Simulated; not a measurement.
# LaBi (honeycomb monolayer): band edges against the vacuum level

Aim: where the band edges of LaBi (honeycomb monolayer) lie below the vacuum, level by level.

Method: density functionals and G0W0, plane waves, PAW, Coulomb interaction cut off across the vacuum.

### Step 1. Starting point

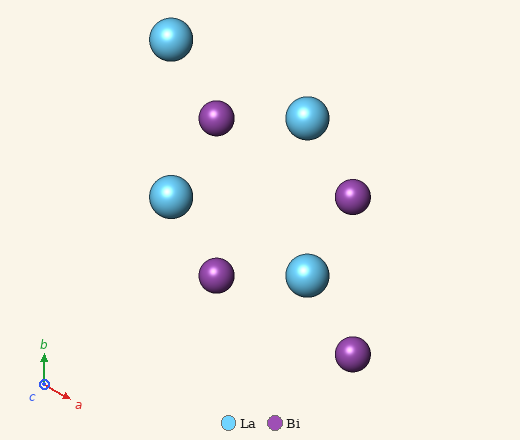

The starting structure, seen from above (lanthanum blue, bismuth purple). 2×2×1 cells are drawn.

The cell holds 2 atoms: 1 La and 1 Bi. Cell: a = 5.405 Å, b = 5.405 Å, c = 23.200 Å, α = 90.0°, β = 90.0°, γ = 120.0°. Vacuum lies along c.

The structure was relaxed with PBE. The runs that relaxed it are not among those shown. Spin-orbit coupling is left out unless a step names it. The default PAW set here is soft_2. Its files were made with PBE. The Coulomb interaction is cut off across the vacuum.

### Step 2. PBE, 3×3×1 mesh

The cheap functional maps the bands first; the places of the edges decide which points the dearer methods must see.

This step: DFT, PBE, plane waves, PAW.

input.yaml

```yaml
crystal:
  lattice:
    - [5.4052815204, 0.0, 0.0]
    - [-2.7026407602, 4.6811111113, 0.0]
    - [0.0, 0.0, 23.2]
  atoms:
    - { symbol: La, position: [0.3333333333, 0.6666666667, 0.4995783289] }
    - { symbol: Bi, position: [0.6666666667, 0.3333333333, 0.5004216711] }
  periodic: [true, true, false]
kpoints:
  mp_grid: { grid: [3, 3, 1] }
  band_path:
    path:
      - [0, 0, 0]
      - [0.5, 0, 0]
      - [0.3333333333333, 0.3333333333333, 0]
      - [0, 0, 0]
    npoints: 10
hamiltonian:
  xc: pbe
scf:
  occupations: { method: fermi_dirac, width: 0.02 }
  n_extra_bands: 4
output:
  eigenvalues: true
  forces: true
  stress: true
  write_density: true
  write_potential: true
  elf: true
  volumetric_format: npy
```

Command:

```console
> dft run input.yaml --threads 4 --pin off --max-ram 13824MiB --backend cpu --events-out ev --progress --plain --runs-dir out
```

Numbers of over 12 decimals in the logs are rounded to 6 here.

Output:

```text
scf.n_extra_bands = 4 over 13 filled bands (N_el = 26.0): the run solves 17 bands
Engine: dft, aarch64-unknown-linux-gnu
Pseudopotentials: kind: paw
Pseudopotential: La, paw, valence charge 11, recommended cutoff 420 eV (normal), La.paw
Pseudopotential: Bi, paw, valence charge 15, recommended cutoff 420 eV (normal), Bi.paw
Functional definition: PBE
  parameter kappa = 0.804
  parameter beta = 0.066725
  exchange = pbe_x(kappa = kappa, mu = beta*pi^2/3)
  correlation = pbe_c(beta = beta)
Crystal: 2 atoms, lattice volume = 587.023 Å³
Basis set: ecut = 420 eV, 11447 PW (Γ), exchange–correlation on 80×80×320 points (8 copies of the dense FFT grid, shifted against one another)
Bands: 17, of which v1, the nominal top of the filled ones, is band 13 counted from 1 (12 counted from 0)
Symmetry: 6 space group operations
Space group: P3m1 (ITA 156), of the structure as read, at distance tolerance 8.4e-5 Å
k-points: 3 of 9 (time reversal used)
Non-local potential: La, projectors of the file, l = 0: 3, l = 1: 2, l = 2: 2, l = 3: 3
Non-local potential: Bi, projectors of the file, l = 0: 2, l = 1: 2, l = 2: 2, l = 3: 2
PAW form: soft (Blöchl's): semilocal exchange-correlation on the pseudo side does not see the compensation charge
PAW one-centre angular grid: La, 590 points (default); XC on 64 Gauss nodes
PAW one-centre angular grid: Bi, 590 points (default); XC on 64 Gauss nodes
Initial density: superposition of atomic densities (neutral atoms: chi_scale 0, normalization atom), corrected by the library's trained network
Initial wavefunctions: pseudopotential atomic-orbital guess
Functional: x = pbe(κ = 0.804, μ = 0.219515), c = pbe(β = 0.066725)
SCF iter   1: F=—  HF=-18646.607762 eV  |F-HF|=—  |Δ(HF+E_count)|=         —  Δρ=1.25e-3  dr2=1.68e-2  ethr=1.77e-3  ⟨swp⟩=7.7  Hψ=306  notcnv=0
preconditioner: auto → Resta (q_TF=auto, 1.623 Å⁻¹)  ε∞=3.5  [insulator: Δε(μ)=1.329 eV  Ē_g=2.362 eV  σ=0.020 eV  W_gap=1.00  n_scr=52 (ndim 8)  ℏωp=3.8 eV  f_vac=0.768  D(μ)=0.00/eV (n_scr^D=0)  ε∞_Penn≈3.5  vacuum switching on, ρ_ref=4.0e-4 e/Å³]
SCF iter   2: F=—  HF=-18646.608432 eV  |F-HF|=—  |Δ(HF+E_count)|=   6.70e-4  Δρ=6.03e-4  dr2=3.38e-3  ethr=6.48e-5  ⟨swp⟩=5.0  Hψ=161  notcnv=0
SCF iter   3: F=—  HF=-18646.609261 eV  |F-HF|=—  |Δ(HF+E_count)|=   8.29e-4  Δρ=2.91e-4  dr2=1.18e-3  ethr=1.30e-5  ⟨swp⟩=4.0  Hψ=97  notcnv=0
SCF iter   4: F=—  HF=-18646.610138 eV  |F-HF|=—  |Δ(HF+E_count)|=   8.77e-4  Δρ=6.36e-5  dr2=6.84e-5  ethr=4.55e-6  ⟨swp⟩=3.7  Hψ=96  notcnv=0
SCF iter   5: F=—  HF=-18646.610216 eV  |F-HF|=—  |Δ(HF+E_count)|=   7.83e-5  Δρ=2.29e-5  dr2=7.30e-6  ethr=2.63e-7  ⟨swp⟩=3.3  Hψ=102  notcnv=0
SCF iter   6: F=—  HF=-18646.610210 eV  |F-HF|=—  |Δ(HF+E_count)|=   6.13e-6  Δρ=8.38e-6  dr2=8.72e-7  ethr=2.81e-8  ⟨swp⟩=2.7  Hψ=92  notcnv=0
SCF iter   7: F=—  HF=-18646.610210 eV  |F-HF|=—  |Δ(HF+E_count)|=   2.20e-7  Δρ=2.69e-6  dr2=2.25e-7  ethr=3.35e-9  ⟨swp⟩=3.3  Hψ=112  notcnv=0
SCF iter   8: F=-18646.610210 eV  HF=-18646.610210 eV  |F-HF|=7.75e-9  |Δ(HF+E_count)|=   3.30e-8  Δρ=1.17e-6  dr2=1.69e-8  ethr=3.85e-10  ⟨swp⟩=18.3  Hψ=567  notcnv=0
SCF 1 converged in 8 iterations: F = -18646.610210 eV  dr2 = 1.69e-8
[...]
NSCF: frozen V_eff on 31 k-points
WARN: The output density's exchange-correlation potential varies sharply where the density is thin. Do not read a vacuum level from v_tot or v_xc, or from such a field of the output density. On a cell that repeats whose density bears no net charge and no dipole along the vacuum's axis use v_es (v_loc + v_h of the components); under efield.dipole_correction with no amplitude use v_es + v_field, which holds any externa [...]
SCF converged after 8 iterations
Free energy (F): -18646.610210 eV
Harris-Foulkes:  -18646.610210 eV  (|F-HF|=7.75e-9)
Internal energy: -18646.610210 eV  (E = F + TS)
E sigma→0 (E₀):  -18646.610210 eV
Fermi energy:    -3.373655 eV
--- Per-component energies (eV) ---
  E_band       = -500.887607
  E_kinetic    = 493.373892
  E_local      = -14621.494424  (includes V_loc(G=0)·N_el)
  E_nonlocal   = 654.243576
  E_hartree    = 6806.089959
  E_xc         = -287.585425
  E_vxc        = -287.924579  (∫ρ·V_xc dr)
  E_paw        = -16081.284489  (= ΣΔE_a)
  E_vpaw       = -351.255147  (= ΣTr[D̂ρ^β])
  E_aug_tail   = -0.000436  (compensation charges beyond the density's cutoff)
  E_ewald      = 4390.047138
  E_smearing   = -0.000000  (= −TS)
  E_closure    = -0.000000  (closes the sum)
  Σ components = -18646.610210   (vs F -18646.610210, Δ=0.00e0)
--- Forces (eV/Å), atoms counted from 1 ---
  atom   1  La     0.00000000    -0.00000000     0.00064141
  atom   2  Bi     0.00000000     0.00000000    -0.00059564
  max |Σ_I F_I| component: 4.58e-5 eV/Å
--- 2D stress c σ (N/m, compression-positive) ---
       -0.071053       0.000000       0.000000
        0.000000      -0.071053       0.000000
        0.000000       0.000000       0.000000
  P = ½ c Tr σ = -0.0711 N/m
--- Band table (eV) ---
  k-point 0: bands = [... 9 lower, -13.1876, -4.9738, -4.9738, -4.1501, -2.7386, -2.3094, -2.3094, -2.3023]
  k-point 1: bands = [... 9 lower, -12.9139, -5.1931, -4.3878, -4.3181, -2.3642, -2.3494, -2.3272, -2.3042]
  k-point 2: bands = [... 9 lower, -12.7728, -5.0063, -4.4442, -4.0226, -2.4400, -2.4206, -2.3429, -2.3245]
```

It took 5.2 s on 4 threads of Arm Neoverse V1, shared host; peak memory 0.75 GiB.

Numbers from this step:

```
filled bands                    : 13
gap                             : 1.267 eV
valence top at                  : k = (0.433, 0.133, 0.000)
conduction bottom at            : Γ
least direct gap                : 1.411 eV
cell height                     : 23.2 Å
thickness between outer atoms   : 0.01957 Å
ionisation potential (top face) : 4.034 eV
electron affinity (top face)    : 2.767 eV
```

The gap is indirect, with the least direct gap 0.14 eV higher.

Planar mean of the electrostatic potential energy against height above the sheet's middle:

```
height above the sheet's middle (Å)  planar mean of the electrostatic potential energy (eV)
                                 -6                                                 -0.0290
                                 -5                                                 -0.0296
                                 -4                                                 -0.0355
                                 -3                                                 -0.0865
                                 -2                                                  -0.516
                                 -1                                                   -4.36
                                  0                                                   -16.2
                                  1                                                   -4.32
                                  2                                                  -0.456
                                  3                                                 -0.0275
                                  4                                                  0.0226
                                  5                                                  0.0282
                                  6                                                  0.0288
```

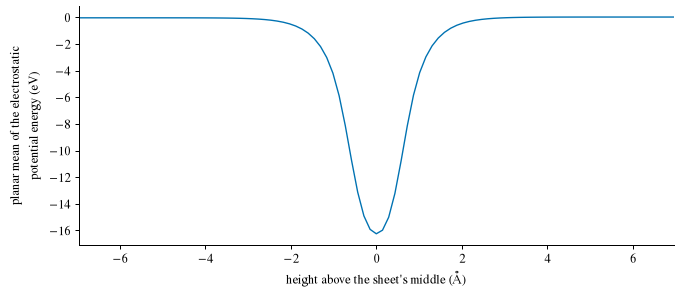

Planar mean of the electrostatic potential energy, plotted against height above the sheet's middle.

### Step 3. HSE06, 3×3×1 mesh

HSE06 mixes in a quarter of exact exchange at short range. Exchange couples all pairs of k points, which makes a full band path dear, so levels are read on the mesh and at chosen points.

This step: DFT, HSE06, plane waves, PAW.

input.yaml

```yaml
crystal:
  lattice:
    - [5.4052815204, 0.0, 0.0]
    - [-2.7026407602, 4.6811111113, 0.0]
    - [0.0, 0.0, 23.2]
  atoms:
    - { symbol: La, position: [0.3333333333, 0.6666666667, 0.4995783289] }
    - { symbol: Bi, position: [0.6666666667, 0.3333333333, 0.5004216711] }
  periodic: [true, true, false]
kpoints:
  mp_grid: { grid: [3, 3, 1] }
  band_path:
    path:
      - [0.0, 0.0, 0.0]
      - [0.5, 0.0, 0.0]
      - [0.3333333333, 0.3333333333, 0.0]
      - [0.4333333333, 0.1333333333, 0.0]
    npoints: 1
hamiltonian:
  xc: hse06
scf:
  occupations: { method: fixed }
  n_extra_bands: 4
  convergence: { dr2_threshold: 1.0e-10 }
output:
  eigenvalues: true
```

Output:

```text
[...]
davidson cushion auto → on  (no smearing: the cushion is to keep the highest requested band from converging to the state above it; pin scf.eigensolver.cushion to override)
Crystal: 2 atoms, lattice volume = 587.023 Å³
Basis set: ecut = 420 eV, 11447 PW (Γ)
Bands: 17, of which v1, the nominal top of the filled ones, is band 13 counted from 1 (12 counted from 0)
Symmetry: 6 space group operations
[...]
k-points: 3 of 9 (time reversal used)
[...]
SCF iter   1: F=—  HF=-18646.606209 eV  |F-HF|=—  |Δ(HF+E_count)|=         —  Δρ=1.32e-3  dr2=2.03e-2  ethr=1.77e-3  ⟨swp⟩=7.3  Hψ=255  notcnv=0
[...]
SCF iter   5: F=-18646.610098 eV  HF=-18646.610077 eV  |F-HF|=2.14e-5  |Δ(HF+E_count)|=   3.66e-6  Δρ=5.86e-5  dr2=2.66e-5  ethr=1.57e-6  ⟨swp⟩=6.0  Hψ=151  notcnv=0
SCF 1 stopped early in 5 iterations: F = -18646.610098 eV  dr2 = 2.66e-5
[...]
NSCF: frozen V_eff on 4 k-points
hybrid SCF converged: 2 outer / 15 inner (+5 warm-up), last move |dexx| = 3.12e-6 eV, tail = 2.16e-8 eV
Stability not checked: this state was not tested for a lower state beside it, because the functional holds exact exchange (a hybrid, or Hartree-Fock), whose exchange loop this test does not read (fock_operator; see scf.lower_state_search)
Free energy (F): -18655.115290 eV
Frozen-core exchange: fock
[...]
Internal energy: -18655.115290 eV  (E = F + TS)
E sigma→0 (E₀):  -18655.115290 eV
Fermi energy:    -4.488668 eV
[...]
--- Band table (eV) ---
  k-point 0: bands = [... 9 lower, -14.3529, -5.5409, -5.5409, -4.4887, -2.5058, -1.6163, -1.6163, -1.2334]
  k-point 1: bands = [... 9 lower, -14.0352, -5.7497, -4.7918, -4.7433, -2.0481, -1.7771, -1.1953, -1.1735]
  k-point 2: bands = [... 9 lower, -13.8720, -5.5195, -4.8069, -4.4933, -2.3623, -2.2853, -1.8086, -0.6410]
  the weakly bound empty levels are not read free of the cell's end (exact_exchange)
```

Run time: 61 s. Hardware: 4 threads; peak memory 1.4 GiB.

Numbers from this step:

```
gap                             : 1.934 eV
valence top at                  : M
conduction bottom at            : Γ
least direct gap                : 1.983 eV
cell height                     : 23.2 Å
thickness between outer atoms   : 0.01957 Å
ionisation potential (top face) : 4.470 eV
electron affinity (top face)    : 2.536 eV
exact-exchange fraction         : 0.25
```

The gap stands +0.67 eV against PBE, and the valence top moves to (0.500, 0.000, 0.000).

### Step 4. PBE0, 3×3×1 mesh

PBE0 keeps its quarter of exact exchange at all distances, which suits crystals with ε∞ near 4 best.

This step: DFT, PBE0, plane waves, PAW.

input.yaml, as its differences from that of step 3:

```diff
@@ -19,3 +19,3 @@
 hamiltonian:
-  xc: hse06
+  xc: pbe0
 scf:
@@ -23,3 +23,2 @@
   n_extra_bands: 4
-  convergence: { dr2_threshold: 1.0e-10 }
 output:
```

Output:

```text
[...]
Crystal: 2 atoms, lattice volume = 587.023 Å³
Basis set: ecut = 420 eV, 11447 PW (Γ)
Bands: 17, of which v1, the nominal top of the filled ones, is band 13 counted from 1 (12 counted from 0)
Symmetry: 6 space group operations
[...]
k-points: 3 of 9 (time reversal used)
[...]
SCF iter   1: F=—  HF=-18646.606304 eV  |F-HF|=—  |Δ(HF+E_count)|=         —  Δρ=1.32e-3  dr2=2.05e-2  ethr=1.77e-3  ⟨swp⟩=7.3  Hψ=255  notcnv=0
[...]
Internal energy: -18650.875786 eV  (E = F + TS)
E sigma→0 (E₀):  -18650.875786 eV
Fermi energy:    -4.846457 eV
[...]
--- Band table (eV) ---
  k-point 0: bands = [... 9 lower, -14.7633, -5.9299, -5.9299, -4.8465, -2.1746, -1.2643, -1.2643, -0.8935]
  k-point 1: bands = [... 9 lower, -14.4412, -6.1378, -5.1467, -5.1094, -1.6940, -1.4278, -0.8494, -0.8273]
  k-point 2: bands = [... 9 lower, -14.2753, -5.8790, -5.1744, -4.8553, -2.0513, -1.9568, -1.4444, -0.2708]
  the weakly bound empty levels are not read free of the cell's end (exact_exchange)
[key lines of the parts left out:]
Free energy (F): -18650.875786 eV
```

Wall time 58 s (4 threads); peak memory 1.4 GiB.

This step gave:

| Item | Value |
| --- | --- |
| gap | 2.583 eV |
| valence top at | M |
| conduction bottom at | Γ |
| least direct gap | 2.672 eV |
| ionisation potential (top face) | 4.787 eV |
| electron affinity (top face) | 2.204 eV |

The gap stands +1.32 eV against PBE, and the valence top moves to (0.500, 0.000, 0.000).

### Step 5. G0W0@PBE, 141 bands, 3×3×1 mesh

G0W0 replaces the xc potential by the self-energy, built once from these orbitals. Only a window of levels is corrected, while the sums run over the empty bands that the input names.

This step: G0W0 on PBE, plane waves, PAW.

input.yaml

```yaml
crystal:
  lattice:
    - [5.4052815204, 0.0, 0.0]
    - [-2.7026407602, 4.6811111113, 0.0]
    - [0.0, 0.0, 23.2]
  atoms:
    - { symbol: La, position: [0.3333333333, 0.6666666667, 0.4995783289] }
    - { symbol: Bi, position: [0.6666666667, 0.3333333333, 0.5004216711] }
  periodic: [true, true, false]
kpoints:
  mp_grid: { grid: [3, 3, 1] }
hamiltonian:
  xc: pbe
scf:
  occupations: { method: fixed }
gw:
  n_empty_bands: 128
  ecut_chi: 21.0
  qp_bands: [v2, c2]
  qp_kpoints: band_edges
  screening: { model: contour_deformation }
```

Output:

```text
[...]
Crystal: 2 atoms, lattice volume = 587.023 Å³
Basis set: ecut = 420 eV, 11447 PW (Γ)
Bands: 17, of which v1, the nominal top of the filled ones, is band 13 counted from 1 (12 counted from 0)
Symmetry: 6 space group operations
[...]
k-points: 3 of 9 (time reversal used)
[...]
1    15     -2.3494   -19.6000    -9.2771   -33.0570  0.5455     1.6949     1.8305  root ?
     2    12     -4.4443   -12.1121     1.0815   -10.7189  0.6963    -4.7608    -4.7560  root
     2    13     -4.0227   -13.5749     1.3090   -12.0240  0.7176    -4.2671    -4.2646  root
     2    14     -2.4401    -7.8548    -3.5453   -12.5284  0.6890    -1.2111    -1.3118  root ?
     2    15     -2.4207    -7.9789    -3.7202   -12.8743  0.6839    -1.1271    -1.2455  root ?
[key lines of the parts left out:]
SCF converged after 8 iterations
Free energy (F): -18646.610167 eV
Fermi energy:    -4.022652 eV
```

The job ended after 13 s (4 threads; peak memory 1.3 GiB).

Numbers from this step:

```
bands summed                                 : 141
plane waves in the screening matrix          : 125
G0W0 gap on the mesh                         : 2.551 eV
k of the valence top                         : 0.3333, 0.3333, 0
k of the conduction bottom                   : 0, 0, 0
starting gap on the mesh                     : 1.284 eV
least direct G0W0 gap on the computed points : 2.776 eV
```

The gap on the mesh goes from 1.28 eV to 2.55 eV, a correction of +1.27 eV. Between the two edge states, bare exchange in place of the xc potential would open the gap by 6.33 eV, and correlation takes back 5.06 eV.

(Part 1 of 2 ends here.)

[Paths, hosts, dates, memory and timing lines, banners, echoed tables and standing remarks are left out of the program output.]

[Logs are printed without paths, hosts, clocks, repeated set-up lines and the standing remarks that a program may print on its own settings, such as how far it seeks lower states.]

[Runs of the session that timed out or met a known fault of the program may be left out.]

[Cells called generated may have been cut or substituted from an entry of the Crystallography Open Database or the Materials Project.]

[Hosts, paths, dates, database ids (printed as entryN), source tags and the programs' standing remarks are cut or masked in the printed files.]
